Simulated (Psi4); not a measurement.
**CCSD(T)/6-31G(d) (spherical functions) run of C4H8O (butyraldehyde)**

Aim: the energy change on altering one bond length of C4H8O (butyraldehyde) at CCSD(T)/6-31G* (spherical functions), from 2 runs. 

The calculation is run with Psi4 1.11.

## Step 1: Starting point

C4H8O has 13 atoms, charge 0, and is taken as a singlet. As SMILES, `CCCC=O`. The coordinates come from a PBE0-D4/def2-TZVP relaxation.

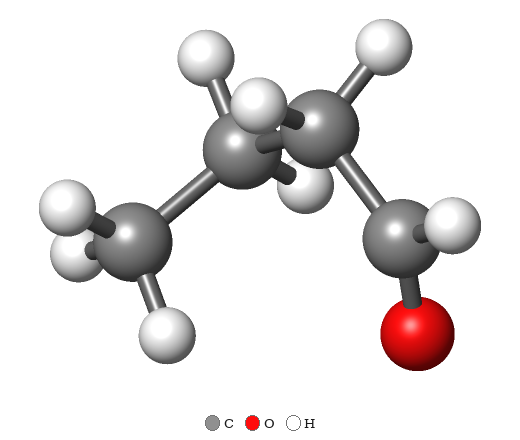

Viewed from a chosen angle; carbon grey, oxygen red, hydrogen white.

## Step 2: A single-point energy at CCSD(T)/6-31G(d) (spherical functions)

c4h8o_ase.py

```python
import numpy as np
from ase.calculators.psi4 import Psi4
from ase import Atoms

mol = Atoms(['C', 'C', 'C', 'C', 'O', 'H', 'H', 'H', 'H', 'H', 'H', 'H', 'H'], positions=[
    [-1.358800, 0.247600, 0.768800],
    [0.157400, 0.343500, 0.817500],
    [0.841700, -0.545800, -0.204400],
    [0.730100, -0.083300, -1.626300],
    [0.239700, 0.954200, -1.979300],
    [-1.817000, 0.888100, 1.525300],
    [-1.694400, -0.776900, 0.955600],
    [-1.740200, 0.557700, -0.205500],
    [0.513100, 0.070500, 1.815300],
    [0.465500, 1.378500, 0.645000],
    [0.464500, -1.576800, -0.164500],
    [1.919000, -0.637400, -0.005700],
    [1.164600, -0.781200, -2.376600],
])
calc = Psi4(atoms=mol, method='ccsd(t)', basis='6-31G*', memory='1600MB', num_threads=1, charge=0, multiplicity=1, label='psi4-calc')
calc.psi4.set_options({'puream': True, 'e_convergence': 1e-09, 'd_convergence': 1e-08, 'scf_type': 'pk', 'num_frozen_docc': 5})
mol.calc = calc

print(f'energy: {mol.get_potential_energy():.6f} eV')
```

The run is started by

```sh
python c4h8o_ase.py
```

psi4-calc.dat:

```text
=> Loading Basis Set <=

    Name: 6-31G*
    Role: ORBITAL
    Keyword: BASIS

         ---------------------------------------------------------
                                   SCF
                              RHF Reference
                        1 Threads,   1525 MiB Core
         ---------------------------------------------------------

  ==> Geometry <==

    Molecular point group: c1
    Full point group: C1

    Geometry (in Angstrom), charge = 0, multiplicity = 1:

[... 88 lines left out ...]
   @RHF iter   1:  -230.83377835612782   -8.21160e-01   6.00601e-03 ADIIS/DIIS
[... 5 lines left out ...]
   @RHF iter   7:  -230.98419253438240   -5.19465e-06   9.42948e-06 DIIS
[... 5 lines left out ...]
   @RHF iter  13:  -230.98419338668597   -2.47269e-12   6.37539e-09 DIIS
[... 37 lines left out ...]
    Two-Electron Energy =                 255.2144553175163821
[... 100 lines left out ...]
	Frozen core energy     =   -265.70530056159453
[... 34 lines left out ...]
    R_Convergence   =     1.0e-07
[... 61 lines left out ...]
    MP2 correlation energy                    =   -0.685988676903215
[... 6 lines left out ...]
      * CCSD total energy                     = -231.719014186738235
[... 1 line left out ...]
            **************************
            *                        *
            *        CCTRIPLES       *
            *                        *
            **************************

    Wave function   =    CCSD_T
    Reference wfn   =      RHF

    Nuclear Rep. energy (wfn)                =  176.442068377015090
    SCF energy          (wfn)                = -230.984193386685973
    Reference energy    (file100)            = -230.984193386688418
    CCSD energy         (file100)            =   -0.734820800049805
    Total CCSD energy   (file100)            = -231.719014186738235

    Number of ijk index combinations:              680
    Approx. words needed per explicit thread:         1149984
    Number of threads for explicit ijk threading:    1

    MKL num_threads set to 1 for explicit threading.

    (T) energy                                =   -0.021829953063131
      * CCSD(T) total energy                  = -231.740844139801339
```

The script printed:

```text
energy: -6305.989568 eV
```

It took 32 s on 1 thread of AMD EPYC 9R45 (Zen 5), shared host; peak memory 0.53 GiB.

## Step 3: The distorted shape

c4h8o.xyz

```xyz
13
C4H8O
C     -1.057042     1.072393     0.736880
C      0.459158     1.168293     0.785580
C      1.143458     0.278993    -0.236320
C      1.031858     0.741493    -1.658220
O      0.541458     1.778993    -2.011220
H     -1.515242     1.712893     1.493380
H     -1.392642     0.047893     0.923680
H     -1.438442     1.382493    -0.237420
H      0.814858     0.895293     1.783380
H      0.767258     2.203293     0.613080
H      0.464500    -1.576800    -0.164500
H      2.220758     0.187393    -0.037620
H      1.466358     0.043593    -2.408520
```

run.py

```python
import psi4

psi4.set_memory(1600000000)
psi4.set_num_threads(1)
psi4.core.set_output_file('c4h8o.out', False)

with open('c4h8o.xyz') as f:
    atoms = ''.join(f.readlines()[2:])
geom = psi4.geometry('0 1\n' + atoms + 'symmetry c1\nno_reorient\nno_com')

psi4.set_options({
    'basis': '6-31G*',
    'puream': True,
    'e_convergence': 1e-09,
    'd_convergence': 1e-08,
    'scf_type': 'pk',
    'num_frozen_docc': 5,
})

energy_value, wavefunction = psi4.energy("ccsd(t)", molecule=geom, return_wfn=True)
print(f'total energy {energy_value:.8f} hartree = {energy_value * 27.211386:.5f} eV')
for k, v in sorted(psi4.core.scalar_variables().items()):
    print(f'{k:45s} {v:18.10f}')
```

The run is started by

```sh
python run.py
```

c4h8o.out:

```text
=> Loading Basis Set <=

    Name: 6-31G*
    Role: ORBITAL
    Keyword: BASIS

         ---------------------------------------------------------
                                   SCF
                              RHF Reference
                        1 Threads,   1525 MiB Core
         ---------------------------------------------------------

  ==> Geometry <==

    Molecular point group: c1
    Full point group: C1

    Geometry (in Angstrom), charge = 0, multiplicity = 1:

[... 88 lines left out ...]
   @RHF iter   1:  -230.64883719574823   -1.00937e+00   6.22103e-03 ADIIS/DIIS
[... 5 lines left out ...]
   @RHF iter   7:  -230.84416480856441   -9.79732e-06   1.43253e-05 DIIS
[... 5 lines left out ...]
   @RHF iter  13:  -230.84416680341289   -3.97904e-12   6.20915e-09 DIIS
[... 37 lines left out ...]
    Two-Electron Energy =                 252.2374743683893996
[... 100 lines left out ...]
	Frozen core energy     =   -264.91324995259384
[... 34 lines left out ...]
    R_Convergence   =     1.0e-07
[... 61 lines left out ...]
    MP2 correlation energy                    =   -0.701507453957070
[... 6 lines left out ...]
      * CCSD total energy                     = -231.603981683039819
[... 1 line left out ...]
            **************************
            *                        *
            *        CCTRIPLES       *
            *                        *
            **************************

    Wave function   =    CCSD_T
    Reference wfn   =      RHF

    Nuclear Rep. energy (wfn)                =  173.753094407340427
    SCF energy          (wfn)                = -230.844166803412890
    Reference energy    (file100)            = -230.844166803413486
    CCSD energy         (file100)            =   -0.759814879626333
    Total CCSD energy   (file100)            = -231.603981683039819

    Number of ijk index combinations:              680
    Approx. words needed per explicit thread:         1149984
    Number of threads for explicit ijk threading:    1

    MKL num_threads set to 1 for explicit threading.

    (T) energy                                =   -0.026970068650551
      * CCSD(T) total energy                  = -231.630951751690361
```

The script printed:

```text
total energy -231.63095175 hartree = -6302.99924 eV
(T) CORRECTION ENERGY                              -0.0269700687
CC D1 DIAGNOSTIC                                    0.0656705705
CC D2 DIAGNOSTIC                                    0.2875506082
CC NEW D1 DIAGNOSTIC                                0.0656705705
CC T1 DIAGNOSTIC                                    0.0165506480
CCSD CORRELATION ENERGY                            -0.7598148796
CCSD DOUBLES ENERGY                                -0.7598148796
CCSD ITERATIONS                                    21.0000000000
CCSD OPPOSITE-SPIN CORRELATION ENERGY              -0.6068709309
CCSD SAME-SPIN CORRELATION ENERGY                  -0.1529439487
CCSD SINGLES ENERGY                                 0.0000000000
CCSD TOTAL ENERGY                                -231.6039816830
CCSD(T) CORRELATION ENERGY                         -0.7867849483
CCSD(T) TOTAL ENERGY                             -231.6309517517
CURRENT CORRELATION ENERGY                         -0.7867849483
CURRENT ENERGY                                   -231.6309517517
CURRENT REFERENCE ENERGY                         -230.8441668034
DD SOLVATION ENERGY                                 0.0000000000
HF KINETIC ENERGY                                 230.3991580347
HF POTENTIAL ENERGY                              -461.2433248381
HF TOTAL ENERGY                                  -230.8441668034
HF VIRIAL RATIO                                     2.0019314687
MP2 CORRELATION ENERGY                             -0.7015074540
MP2 DOUBLES ENERGY                                 -0.7015074540
MP2 OPPOSITE-SPIN CORRELATION ENERGY               -0.5304213749
MP2 SAME-SPIN CORRELATION ENERGY                   -0.1710860791
MP2 SINGLES ENERGY                                 -0.0000000000
MP2 TOTAL ENERGY                                 -231.5456742574
NUCLEAR REPULSION ENERGY                          173.7530944073
ONE-ELECTRON ENERGY                              -656.8347355791
PCM POLARIZATION ENERGY                             0.0000000000
PE ENERGY                                           0.0000000000
SCF ITERATION ENERGY                             -230.8441668034
SCF ITERATIONS                                     13.0000000000
SCF TOTAL ENERGY                                 -230.8441668034
TWO-ELECTRON ENERGY                               252.2374743684
```

Run time: 33 s. Hardware: 1 thread of AMD EPYC 9R45 (Zen 5), shared host; peak memory 0.52 GiB.

## Step 4: Outcome

Level: CCSD(T)/6-31G* (spherical functions), 5 core orbitals frozen.

```
                                                          quantity          value
                                         first shape: total energy  -231.74084 Eh
                  first shape: HOMO energy (Hartree–Fock orbitals)      -11.26 eV
                  first shape: LUMO energy (Hartree–Fock orbitals)        4.36 eV
                first shape: HOMO–LUMO gap (Hartree–Fock orbitals)       15.62 eV
          first shape: correlation energy (5 core orbitals frozen)     -756.7 mEh
                                       first shape: (T) correction     -21.83 mEh
                                        first shape: T1 diagnostic          0.012
                                     distorted shape: total energy  -231.63095 Eh
              distorted shape: HOMO energy (Hartree–Fock orbitals)      -10.38 eV
              distorted shape: LUMO energy (Hartree–Fock orbitals)        1.49 eV
            distorted shape: HOMO–LUMO gap (Hartree–Fock orbitals)       11.87 eV
      distorted shape: correlation energy (5 core orbitals frozen)     -786.8 mEh
                                   distorted shape: (T) correction     -26.97 mEh
                                    distorted shape: T1 diagnostic          0.017
energy change with the C3–H11 bond stretched from 1.099 to 1.977 Å       2.990 eV
```

One bond (distorted shape) is far stretched, which a spin-restricted single reference describes badly; perturbation theory on it can break down and give far too much correlation. With the C3–H11 bond stretched from 1.099 to 1.977 Å the energy rises by 2.99 eV (69 kcal/mol). The first shape isn't relaxed at this level, so the change isn't measured from a minimum. A restricted reference can't describe the breaking bond well at this length. The triples (first shape) make up 2.9 % of the correlation energy. The triples (distorted shape) make up 3.4 % of the correlation energy.
